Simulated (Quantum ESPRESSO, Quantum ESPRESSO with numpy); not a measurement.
# Band extrema and thermoelectric coefficients of ZnS (4H polytype, cell built by hand), part 6 of 7

How do electrons and holes move in ZnS (4H polytype, cell built by hand)? Find the band edges, their curvature and the transport coefficients against doping.

Quantum ESPRESSO 7.5; DFT PBEsol, scalar-relativistic, plane waves, GBRV ultrasoft pseudopotentials.

So far, gap on the ground-state mesh (eV): step 2 (a first look on a coarse mesh) 2.00; step 3 (relaxation) 2.13. The relaxed cell has a = 3.781, c = 12.380 Å (conventional setting).

### Step 7. Curvature at the band edges

Central differences along 13 directions give the curvature at each extremum. Two step lengths are used, which the caption names.

Contents of bands.in:

```
&control
  verbosity = 'high'
   calculation = 'bands'
   prefix = 'x'
   outdir = './tmp'
   pseudo_dir = './pseudo'
/
&system
  nbnd = 66
   ibrav = 0
   nat = 8
   ntyp = 2
   ecutwfc = 45.0
   ecutrho = 270.0
   occupations = 'fixed'
/
&electrons
  diago_full_acc = .true.
  diago_thr_init = 1.0d-9
   conv_thr = 1.0d-12
   mixing_beta = 0.7
   electron_maxstep = 100
/
ATOMIC_SPECIES
 Zn     65.3800  Zn.upf
 S      32.0600  S.upf
CELL_PARAMETERS angstrom
     3.780562249    0.000000000    0.000000000
    -1.890281124    3.274062948    0.000000000
     0.000000000    0.000000000   12.379784725
ATOMIC_POSITIONS crystal
 Zn     0.666666667   0.333333333   0.000074356
 Zn     0.000000000   0.000000000   0.250146544
 Zn     0.333333333   0.666666667   0.500074356
 Zn     0.000000000   0.000000000   0.750146544
 S      0.666666667   0.333333333   0.187568864
 S      0.000000000   0.000000000   0.437210236
 S      0.333333333   0.666666667   0.687568864
 S      0.000000000   0.000000000   0.937210236
K_POINTS crystal
 106
   0.000000000  0.000000000  0.000000000 1
   0.004813561 -0.002406781  0.000000000 1
   0.000000000  0.004168666  0.000000000 1
   0.000000000  0.000000000  0.015762431 1
   0.003403702  0.001245841  0.000000000 1
   0.003403702 -0.004649543  0.000000000 1
   0.003403702 -0.001701851  0.011145722 1
   0.003403702 -0.001701851 -0.011145722 1
      [... 98 more points cut here ...]
```

On the command line:

```bash
OMP_NUM_THREADS=1 mpirun -n 4 pw.x -nk 4 -in bands.in > bands.out
```

What it wrote:

```text
[banner, memory and clock lines left out]
Program PWSCF v.7.5

     Atomic positions and unit cell read from directory:
     ./tmp/x.save/

     Message from routine setup:
     using ibrav=0 with symmetry is DISCOURAGED, use correct ibrav instead

     G-vector sticks info

     bravais-lattice index     =            0
     lattice parameter (alat)  =       7.1442  a.u.
     unit-cell volume          =    1034.0776 (a.u.)^3
     number of atoms/cell      =            8
     number of atomic types    =            2
     number of electrons       =       104.00
     number of Kohn-Sham states=           66
     kinetic-energy cutoff     =      45.0000  Ry
     charge density cutoff     =     270.0000  Ry
     Exchange-correlation= SLA  PW   PSX  PSC
                           (   1   4  10   8   0   0   0)

     celldm(1)=   7.144227  celldm(2)=   0.000000  celldm(3)=   0.000000
     celldm(4)=   0.000000  celldm(5)=   0.000000  celldm(6)=   0.000000

     crystal axes: (cart. coord. in units of alat)
               a(1) = (   1.000000   0.000000   0.000000 )
               a(2) = (  -0.500000   0.866025   0.000000 )
               a(3) = (   0.000000   0.000000   3.274588 )

     reciprocal axes: (cart. coord. in units 2 pi/alat)
               b(1) = (  1.000000  0.577350 -0.000000 )
               b(2) = (  0.000000  1.154701  0.000000 )
               b(3) = (  0.000000 -0.000000  0.305382 )

     PseudoPot. # 1 for Zn read from file:
     ./pseudo/Zn.upf
     Pseudo is Ultrasoft, Zval = 20.0
     Using radial grid of  943 points,  6 beta functions with:
                l(1) =   0
                l(2) =   0
                l(3) =   1
                l(4) =   1
                l(5) =   2
                l(6) =   2
     Q(r) pseudized with  8 coefficients,  rinner =    1.100   1.100   1.100
                                                       1.100   1.100

     PseudoPot. # 2 for S  read from file:
     ./pseudo/S.upf
     Pseudo is Ultrasoft + core correction, Zval =  6.0
     Using radial grid of  907 points,  6 beta functions with:
                l(1) =   0
                l(2) =   0
                l(3) =   1
                l(4) =   1
                l(5) =   2
                l(6) =   2
     Q(r) pseudized with  8 coefficients,  rinner =    1.300   1.300   1.300
                                                       1.300   1.300

     atomic species   valence    mass     pseudopotential
     Zn               20.00    65.38000     Zn( 1.00)
     S                 6.00    32.06000     S ( 1.00)

     12 Sym. Ops. (no inversion) found ( 6 have fractional translation)

   Cartesian axes

     site n.     atom                  positions (alat units)
         1        Zn     tau(   1) = (   0.5000000   0.2886751   0.0002435  )
         2        Zn     tau(   2) = (   0.0000000   0.0000000   0.8191269  )
         3        Zn     tau(   3) = (  -0.0000000   0.5773503   1.6375376  )
         4        Zn     tau(   4) = (   0.0000000   0.0000000   2.4564211  )
         5        S      tau(   5) = (   0.5000000   0.2886751   0.6142108  )
         6        S      tau(   6) = (   0.0000000   0.0000000   1.4316835  )
         7        S      tau(   7) = (  -0.0000000   0.5773503   2.2515049  )
         8        S      tau(   8) = (   0.0000000   0.0000000   3.0689776  )

   Crystallographic axes

     site n.     atom                  positions (cryst. coord.)
         1        Zn     tau(   1) = (  0.6666667  0.3333333  0.0000744  )
         2        Zn     tau(   2) = (  0.0000000  0.0000000  0.2501465  )
         3        Zn     tau(   3) = (  0.3333333  0.6666667  0.5000744  )
         4        Zn     tau(   4) = (  0.0000000  0.0000000  0.7501465  )
         5        S      tau(   5) = (  0.6666667  0.3333333  0.1875689  )
         6        S      tau(   6) = (  0.0000000  0.0000000  0.4372102  )
         7        S      tau(   7) = (  0.3333333  0.6666667  0.6875689  )
         8        S      tau(   8) = (  0.0000000  0.0000000  0.9372102  )

     number of k points=   106
                       cart. coord. in units 2pi/alat
        k(    1) = (   0.0000000   0.0000000   0.0000000), wk =   0.0188679
        k(    2) = (   0.0048136  -0.0000000   0.0000000), wk =   0.0188679
        k(    3) = (   0.0000000   0.0048136   0.0000000), wk =   0.0188679
        k(    4) = (   0.0000000   0.0000000   0.0048136), wk =   0.0188679
        k(    5) = (   0.0034037   0.0034037   0.0000000), wk =   0.0188679
        k(    6) = (   0.0034037  -0.0034037   0.0000000), wk =   0.0188679
        [...]

                       cryst. coord.
        k(    1) = (   0.0000000   0.0000000   0.0000000), wk =   0.0188679
        k(    2) = (   0.0048136  -0.0024068   0.0000000), wk =   0.0188679
        k(    3) = (   0.0000000   0.0041687   0.0000000), wk =   0.0188679
        k(    4) = (   0.0000000   0.0000000   0.0157624), wk =   0.0188679
        k(    5) = (   0.0034037   0.0012458   0.0000000), wk =   0.0188679
        k(    6) = (   0.0034037  -0.0046495   0.0000000), wk =   0.0188679
        [...]

     Dense  grid:    77457 G-vectors     FFT dimensions: (  40,  40, 128)

     Smooth grid:    42147 G-vectors     FFT dimensions: (  32,  32, 100)

     Dynamical RAM for                 wfc:       5.31 MB

     Dynamical RAM for     wfc (w. buffer):       5.31 MB

     Dynamical RAM for           str. fact:       2.36 MB

     Dynamical RAM for           local pot:       0.00 MB

     Dynamical RAM for          nlocal pot:      11.58 MB

     Dynamical RAM for                qrad:       2.64 MB

     Dynamical RAM for          rho,v,vnew:       8.23 MB

     Dynamical RAM for           G-vectors:       4.75 MB

     Dynamical RAM for          h,s,v(r/c):       0.80 MB

     Dynamical RAM for          <psi|beta>:       0.15 MB

     Dynamical RAM for                 psi:      10.62 MB

     Dynamical RAM for                hpsi:      10.62 MB

     Dynamical RAM for                spsi:      10.62 MB

     Dynamical RAM for      wfcinit/wfcrot:      10.72 MB

     Dynamical RAM for           addusdens:      57.03 MB

     The potential is recalculated from file :
     ./tmp/x.save/charge-density

     Starting wfcs are   68 randomized atomic wfcs

     Band Structure Calculation
     Davidson diagonalization with overlap

     Computing kpt #:     1  of    27 on this pool

     Computing kpt #:     2  of    27 on this pool

     Computing kpt #:     3  of    27 on this pool

     Computing kpt #:     4  of    27 on this pool

     Computing kpt #:     5  of    27 on this pool

     Computing kpt #:     6  of    27 on this pool

     Computing kpt #:     7  of    27 on this pool

     Computing kpt #:     8  of    27 on this pool

     Computing kpt #:     9  of    27 on this pool

     Computing kpt #:    10  of    27 on this pool

     Computing kpt #:    11  of    27 on this pool

     Computing kpt #:    12  of    27 on this pool

     Computing kpt #:    13  of    27 on this pool

     Computing kpt #:    14  of    27 on this pool

     Computing kpt #:    15  of    27 on this pool

     Computing kpt #:    16  of    27 on this pool

[...]
Computing kpt #:    20  of    27 on this pool

     Computing kpt #:    21  of    27 on this pool

     Computing kpt #:    22  of    27 on this pool

     Computing kpt #:    23  of    27 on this pool

     Computing kpt #:    24  of    27 on this pool

     Computing kpt #:    25  of    27 on this pool

     Computing kpt #:    26  of    27 on this pool

     Computing kpt #:    27  of    27 on this pool

     ethr =  1.00E-09,  avg # of iterations = 54.3

     End of band structure calculation

          k = 0.0000 0.0000 0.0000 (  5275 PWs)   bands (ev):

  -117.5946-117.5946-117.5866-117.5866 -71.9241 -71.9241 -71.9241 -71.9241
   -71.9227 -71.9227 -71.9162 -71.9160 -71.9156 -71.9156 -71.9156 -71.9156
    -6.3039  -5.8545  -5.8435  -5.2987   0.5801   0.5882   0.5882   0.5911
     0.6117   0.6299   0.6299   0.6542   0.6542   0.6929   0.6929   1.0931
     1.0931   1.1014   1.1014   1.1334   1.1334   1.1512   1.1512   1.3061
     1.5151   4.1065   4.1296   6.1465   6.1465   6.5760   6.5760   6.5886
     6.5886   7.0340   7.0803   7.0803   9.2109  10.2083  10.4308  10.6823
    13.2797  13.2797  13.3981  13.5957  13.5957  13.8267  13.9170  14.0953
    14.0953  14.2498

          k = 0.0048-0.0000 0.0000 (  5271 PWs)   bands (ev):

  -117.5946-117.5946-117.5866-117.5866 -71.9241 -71.9241 -71.9241 -71.9241
   -71.9227 -71.9227 -71.9162 -71.9160 -71.9156 -71.9156 -71.9156 -71.9156
    -6.3037  -5.8544  -5.8434  -5.2987   0.5801   0.5882   0.5882   0.5911
     0.6116   0.6299   0.6300   0.6542   0.6542   0.6929   0.6929   1.0931
     1.0931   1.1014   1.1014   1.1334   1.1334   1.1510   1.1512   1.3063
     1.5153   4.1065   4.1296   6.1454   6.1462   6.5751   6.5758   6.5877
     6.5884   7.0338   7.0788   7.0801   9.2123  10.2093  10.4319  10.6833
    13.2792  13.2801  13.3984  13.5934  13.5963  13.8241  13.9177  14.0956
    14.0980  14.2494

          k = 0.0000 0.0048 0.0000 (  5267 PWs)   bands (ev):

  -117.5946-117.5946-117.5866-117.5866 -71.9241 -71.9241 -71.9241 -71.9241
   -71.9227 -71.9227 -71.9162 -71.9160 -71.9156 -71.9156 -71.9156 -71.9156
    -6.3037  -5.8544  -5.8434  -5.2987   0.5801   0.5882   0.5882   0.5911
[...]
14.0980  14.2494

          k = 0.0000 0.0000 0.0048 (  5275 PWs)   bands (ev):

  -117.5946-117.5946-117.5866-117.5866 -71.9241 -71.9241 -71.9241 -71.9241
[...]
13.2800  13.2800  13.3978  13.5956  13.5956  13.8111  13.9336  14.0952
    14.0952  14.2496

     [... levels at further points cut ...]
          k = 0.0104-0.0104-0.0104 (  5275 PWs)   bands (ev):

  -117.5946-117.5946-117.5866-117.5866 -71.9241 -71.9241 -71.9241 -71.9241
   -71.9227 -71.9227 -71.9162 -71.9160 -71.9156 -71.9156 -71.9156 -71.9156
    -6.3021  -5.8750  -5.8208  -5.2989   0.5802   0.5882   0.5885   0.5898
     0.6126   0.6299   0.6308   0.6547   0.6547   0.6929   0.6932   1.0927
     1.0929   1.1016   1.1016   1.1334   1.1334   1.1495   1.1512   1.2939
     1.5331   4.0000   4.2369   6.1366   6.1441   6.5480   6.5545   6.5993
     6.6056   7.0229   7.0672   7.0780   9.2309  10.2189  10.4392  10.6898
    13.2750  13.2840  13.3995  13.5717  13.6002  13.7646  13.9645  14.0978
    14.1227  14.2452

     XML data file, pseudopotentials, collected wavefunctions
```

Elapsed: 2.3 min, on 4 MPI ranks of Arm Neoverse V2, shared host; peak memory 0.12 GiB.

This step gave:

```
gap                             : 2.131 eV
least direct gap at the extrema : 2.131 eV
```

Principal masses from central differences at 0.008 and 0.03 1/Å; none where several bands meet, where no mass tensor could be fitted or where the gap at the point is too small for a parabola; 0.04 and 0.08 1/Å away from Γ, extrapolated to zero step, since the plane-wave count jumps with k. Band extrema:

```csv
band,point,k1,k2,k3,valleys in the zone,degeneracy,E - E_VBM (eV),direct gap there (eV),m1 (m_e),m2 (m_e),m3 (m_e),DOS mass of one valley (m_e),conductivity mass (m_e),non-parabolicity (1/eV)
conduction,Γ,0,0,0,1,1,2.131,2.131,0.161,0.173,0.173,0.169,0.169,-
valence,Γ,0,0,0,1,2,0,2.131,-,-,-,-,-,-
```

Cartesian directions of the cell. Directional masses, by row:

```csv
band,point,branch from the edge,offset from the edge (eV),m along 100 (m_e),m along 010 (m_e),m along 001 (m_e),m along 110 (m_e),m along 101 (m_e),m along 011 (m_e),m along 111 (m_e)
conduction,Γ,1,0,0.173,0.173,0.161,0.173,0.167,0.167,0.169
valence,Γ,1,0,1.54,1.56,1.47,1.55,1.51,1.51,1.52
valence,Γ,2,0,0.166,0.166,1.47,0.166,0.302,0.302,0.238
valence,Γ,3,0.0463,1.33,1.33,0.141,1.33,0.255,0.255,0.349
```

Band alignment, in eV, zero at the valence-band maximum:

```csv
,energy (eV)
conduction Γ,2.13
valence Γ,0.00
valence Γ,0.00
valence Γ,-0.05
```

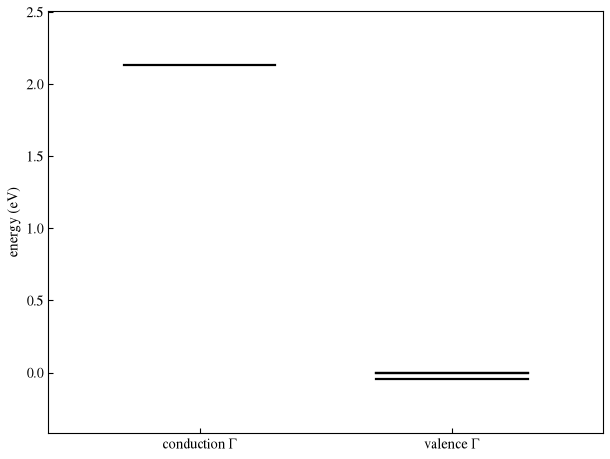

Band alignment.

The refined gap is 2.131 eV, within a few meV of the value on the ground-state mesh.

### Step 8. Transport from the interpolated bands

The bands are interpolated by star functions and summed on a fine mesh. With rigid bands and one relaxation time τ, the Seebeck coefficient is free of τ and the conductivities scale with it.

This step: DFT PBEsol, scalar-relativistic, plane waves, GBRV ultrasoft pseudopotentials (Quantum ESPRESSO with numpy post-processing).

This step gave:

```
hole density-of-states mass at 300 K     : 1.89 m_e, all valleys
electron density-of-states mass at 300 K : 0.194 m_e, all valleys; rough where light
gap used                                 : 2.131 eV
```

(Part 6 of 7 ends here.)

[Launcher and loader lines and one remark on files are left out of these logs.]

[Logs are printed without paths, hosts, clocks, repeated set-up lines and the standing remarks that a program may print on its own settings, such as how far it seeks lower states.]

[Hosts, paths, dates, database ids (printed as entryN), source tags and the programs' standing remarks are cut or masked in the printed files.]
